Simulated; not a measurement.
# CuWN2: from a guess to a relaxed structure, part 3 of 3

The task: take a trial cell of CuWN2 to zero force and stress.

DFT PBE, scalar-relativistic, plane waves, PAW.

## (4) Coarse relaxation, continued

The end of the coarse run is made exact in the group found at a tolerance of 0.06 Å and reduced to its primitive cell. The moments had died out, so spin is switched off.

File input.yaml:

```yaml
crystal:
  lattice:
    - [4.2002323814, 0.0, 0.0]
    - [-2.1001161907, 3.6375079441, 0.0]
    - [0.0, 0.0, 3.3239948113]
  atoms:
    - { symbol: Cu, position: [0.3333333333, 0.6666666667, 0.0] }
    - { symbol: W, position: [0.0, 0.0, 0.0] }
    - { symbol: "N", position: [0.3333333333, 0.6666666667, 0.5] }
    - { symbol: "N", position: [0.6666666667, 0.3333333333, 0.5] }
basis:
  ecutwfc: 420
kpoints:
  mp_grid: { grid: [6, 6, 6] }
hamiltonian:
  xc: pbe
scf:
  occupations: { method: gaussian, width: 0.1 }
  lower_state_search: "off"
output:
  forces: true
  stress: true
  eigenvalues: true
relax:
  adjacent_minimum: "off"
  f_tol: 0.04
  max_steps: 70
  cell: { stress_tol: 0.4 }
```

Started as:

```sh
$ dft run input.yaml --threads 1 --pin off --max-ram 2560MiB --backend cpu --events-out ev --progress --plain --runs-dir out
```

Log (excerpt; [...] marks lines left out):

```text
Warning: RAYON_NUM_THREADS=1 ignored (pool sized by the plan → 1); use --threads N
[...]
Pseudopotentials: kind: paw
Pseudopotential: Cu, paw, valence charge 19, recommended cutoff 420 eV (normal), Cu.paw
Pseudopotential: W, paw, valence charge 14, recommended cutoff 420 eV (normal), W.paw
Pseudopotential: N, paw, valence charge 5, recommended cutoff 420 eV (normal), N.paw
Functional definition: PBE
[...]
Crystal: 4 atoms, lattice volume = 50.785 Å³
[...]
  cell:  # Å, volume = 50.7583 Å³
    - [4.20340852343733, -2.330039727468084e-33, 0.0]
    - [-2.101704261718665, 3.640258563780765, 0.0]
    - [0.0, 0.0, 3.3172129076935843]
  atoms:
    - { symbol: Cu, position: [0.3333333333333333, 0.6666666666666666, 0.0] }
    - { symbol: W, position: [-1.8503717076008887e-17, -3.2381504885438934e-17, 0.0] }
    - { symbol: N, position: [0.3333333333333333, 0.6666666666666666, 0.49999999999999994] }
    - { symbol: N, position: [0.6666666666666667, 0.3333333333333333, 0.49999999999999994] }
```

Run time: 7.1 s. Hardware: 1 thread of Intel Xeon 6975P-C (Granite Rapids), shared host; peak memory 0.43 GiB.

Step by step:

| step | energy from step 1 (eV/cell) | largest force component (eV/Å) | pressure (GPa) | volume (Å³) |
| --- | --- | --- | --- | --- |
| 1 | 0.0000 | 0.0000 | -0.21 | 50.79 |
| 2 | -0.0002 | 0.0000 | -0.21 | 50.82 |
| 3 | -0.0005 | 0.0000 | 0.06 | 50.76 |
| 4 | -0.0004 | 0.0000 | 0.06 | 50.76 |

Step 1 is the start. Step 4 repeats the geometry before it on a plane-wave basis chosen anew for that cell, so its energy need not be comparable with the rows above.

|  | before | after | change |
| --- | --- | --- | --- |
| a (Å) | 4.200 | 4.203 | +0.1 % |
| b (Å) | 4.200 | 4.203 | +0.1 % |
| c (Å) | 3.324 | 3.317 | -0.2 % |
| volume (Å³/atom) | 12.70 | 12.69 | -0.1 % |
| shortest distance (Å) | 1.662 | 1.659 | -0.2 % |
| space group (0.01 Å) | P-6m2 | P-6m2 | same |

Forces and stress were held to the start's 12 operations: a distortion of lower symmetry was not tested.

## (5) Relaxation on the finer mesh

The end of the coarse run is made exact in the group found at a tolerance of 0.06 Å and reduced to its primitive cell.

File input.yaml:

```yaml
crystal:
  lattice:
    - [4.2034085234, 0.0, 0.0]
    - [-2.1017042617, 3.6402585638, 0.0]
    - [0.0, 0.0, 3.3172129077]
  atoms:
    - { symbol: Cu, position: [0.3333333333, 0.6666666667, 0.0] }
    - { symbol: W, position: [0.0, 0.0, 0.0] }
    - { symbol: "N", position: [0.3333333333, 0.6666666667, 0.5] }
    - { symbol: "N", position: [0.6666666667, 0.3333333333, 0.5] }
basis:
  ecutwfc: 420
kpoints:
  mp_grid: { grid: [12, 12, 14] }
hamiltonian:
  xc: pbe
scf:
  occupations: { method: gaussian, width: 0.1 }
output:
  forces: true
  stress: true
  eigenvalues: true
  write_density: true
  write_potential: true
  elf: true
  volumetric_format: npy
relax:
  adjacent_minimum: "off"
  f_tol: 0.01
  max_steps: 80
  cell: { stress_tol: 0.05 }
```

Started as:

```sh
$ dft run input.yaml --threads 1 --pin off --max-ram 2560MiB --backend cpu --events-out ev --progress --plain --runs-dir out
```

Log (excerpt; [...] marks lines left out):

```text
Warning: RAYON_NUM_THREADS=1 ignored (pool sized by the plan → 1); use --threads N
[...]
[... 5 set-up lines as earlier in the session ...]
[...]
Crystal: 4 atoms, lattice volume = 50.758 Å³
[...]
  cell:  # Å, volume = 50.7592 Å³
    - [4.204518788884253, -1.1661070499519343e-33, 0.0]
    - [-2.1022593944421266, 3.641220081862745, 0.0]
    - [0.0, 0.0, 3.3155159012801065]
  atoms:
    - { symbol: Cu, position: [0.3333333333333333, 0.6666666666666666, 0.0] }
    - { symbol: W, position: [-1.8503717076008884e-17, -3.238150488543893e-17, 0.0] }
    - { symbol: N, position: [0.3333333333333333, 0.6666666666666666, 0.49999999999999994] }
    - { symbol: N, position: [0.6666666666666667, 0.3333333333333333, 0.49999999999999994] }
```

Wall time 39 s (1 thread of Intel Xeon 6975P-C (Granite Rapids), shared host); peak memory 0.57 GiB.

Step by step:

```
step  E - E(step 1) (eV/cell)  largest force component (eV/Å)  pressure (GPa)  volume (Å³)
   1                   0.0000                          0.0000           -0.03        50.76
   2                   0.0000                          0.0000           -0.06        50.77
   3                   0.0000                          0.0000            0.01        50.76
   4                   0.0000                          0.0000            0.01        50.76
```

Step 1 is the start. Step 4 repeats the geometry before it on a plane-wave basis chosen anew for that cell, so its energy need not be comparable with the rows above.

|  | before | after | change |
| --- | --- | --- | --- |
| a (Å) | 4.203 | 4.205 | 0.0 % |
| b (Å) | 4.203 | 4.205 | 0.0 % |
| c (Å) | 3.317 | 3.316 | -0.1 % |
| volume (Å³/atom) | 12.69 | 12.69 | 0.0 % |
| shortest distance (Å) | 1.659 | 1.658 | -0.1 % |
| space group (0.01 Å) | P-6m2 | P-6m2 | same |

Forces and stress were held to the start's 12 operations: a distortion of lower symmetry was not tested.

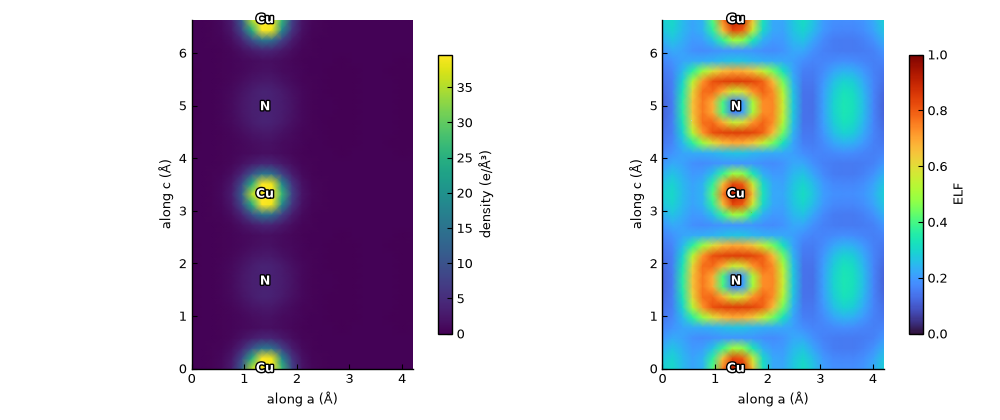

Density (left) and ELF (right) in a lattice plane of the grid's cell (edges 4.20 and 3.32 Å, at 0.667 of the third edge), which holds Cu and N. Only atoms in the plane are labelled; the density scale stops at 39.64 e/Å³. Both are smooth fields of the valence electrons: close to the nuclei they are not physical.

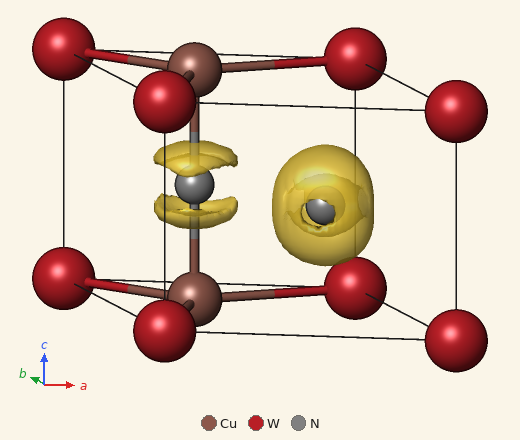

Surface of ELF = 0.79, drawn in one cell.

Outside the cores ELF peaks at 0.86 beside N, off the lines to its neighbours, 0.7 Å from N; 0.85 in the shell around N, 0.5 Å from N; 0.48 between the atoms, 1.6 Å from W.

## (6) Summary of results

The summary covers parts 1 to 3. Changes of volume or cell count from the first structure of part 1.

| quantity | value |
| --- | --- |
| symmetry at the end (tolerance 0.05 Å) | space group P-6m2 (No. 187) |
| conventional cell | a = 4.205 Å, b = 4.205 Å, c = 3.316 Å, α = 90.00°, β = 90.00°, γ = 120.00° |
| volume | 12.69 Å³/atom |
| energy over the elements (uncorrected; H, N, O, F and Cl as molecules) | +2.74 eV/atom |
| gap on the mesh | none (metal) |

**Reading.** The space group P-6m2 (No. 187) is kept, and the volume per atom shrinks by 0.6 % from the first guess. With a positive formation energy it can't be a ground state. No finished test with a distortion of lower symmetry is shown, so the end may be a saddle point. The runs treat W without spin-orbit coupling. A spin-polarised run here lost its starting moments, which speaks against magnetism, though one start doesn't rule it out. Other magnetic orders were not searched.
